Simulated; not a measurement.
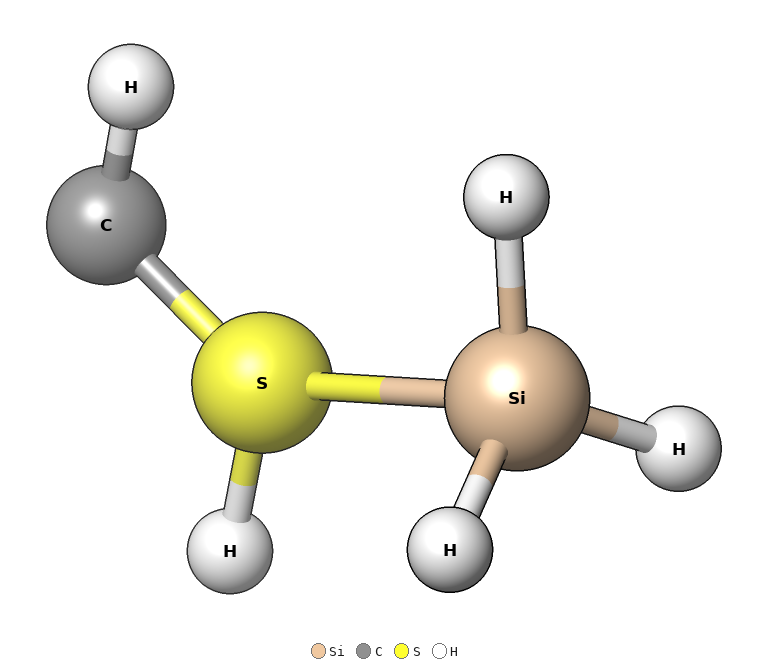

State: charge +1, singlet. The geometry was computed by an optimisation with PBE0-D4/def2-TZVP. No frequency run is at hand to confirm it as a minimum. Level of theory: RKS PBE0-D4/def2-TZVPP.

Predict the main results.

The species is CH5SSi(+).
- HOMO energy (Kohn–Sham orbital): −12.90 eV
- LUMO energy (Kohn–Sham orbital): −8.38 eV
- HOMO–LUMO gap: 4.52 eV
- dispersion correction: −10.5 kJ/mol

Run time: the PBE0-D4/def2-TZVPP run behind this (8 atoms in its input) took 2.3 s on 2 threads of Arm Neoverse V1. The host was shared, and the program was a development build.
